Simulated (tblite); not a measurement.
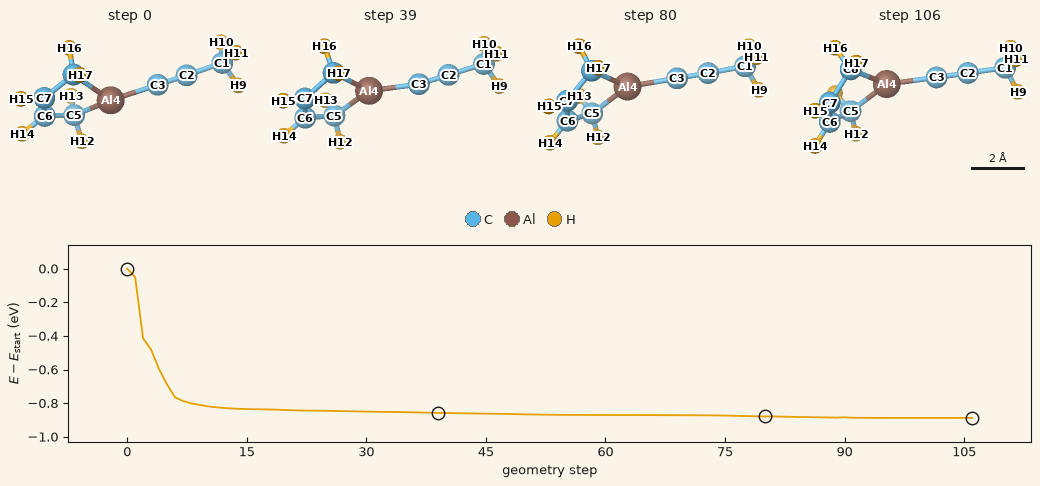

Frames of a relaxation of C$_{7}$H$_{9}$Al, marked on the history of the run. Style: ball-and-stick. Shown from a free direction.

The calculation used tblite 0.8.0, GFN2-xTB geometry optimisation, gas phase. 

Q: Describe the path.

A: The energy falls by 0.888 eV in 106 geometry steps. The largest moves after the best rigid fit, 0.78 Å, are those of Al4 and H15. Largest moves by element: H 0.78 Å, Al 0.78 Å, C 0.35 Å. Some distances before and after: C6–C7 1.264 → 1.333 Å, C6–H14 1.137 → 1.084 Å, C1–H10 1.128 → 1.090 Å, C1–C2 1.479 → 1.447 Å. Among the angles between lasting bonds that change: Al4–C5–H12 107.2° → 125.1°, Al4–C8–H17 110.2° → 125.0°, H16–C8–H17 114.4° → 106.0°. The run took 1.3 s on 1 thread of Arm Neoverse N1 (shared host). From step 0 to 39: Al4 moves most (0.44 Å), energy −0.858 eV. From step 39 to 80: H14 moves most (0.40 Å), energy −0.021 eV. From step 80 to 106: H15 moves most (0.31 Å), energy −0.009 eV.

| step | E − E(0), eV |
| --- | --- |
| 0 | 0.0000 |
| 1 | -0.0504 |
| 2 | -0.4149 |
| 3 | -0.4811 |
| 4 | -0.5975 |
| 5 | -0.6884 |
| 6 | -0.7654 |
| 7 | -0.7866 |
| 8 | -0.8009 |
| 9 | -0.8094 |
| 10 | -0.8181 |
| 15 | -0.8349 |
| 20 | -0.8407 |
| 25 | -0.8454 |
| 30 | -0.8499 |
| 35 | -0.8534 |
| 40 | -0.8586 |
| 45 | -0.8622 |
| 50 | -0.8665 |
| 55 | -0.8695 |
| 61 | -0.8702 |
| 66 | -0.8708 |
| 71 | -0.8717 |
| 76 | -0.8746 |
| 81 | -0.8784 |
| 86 | -0.8833 |
| 91 | -0.8865 |
| 96 | -0.8875 |
| 101 | -0.8876 |
| 106 | -0.8877 |
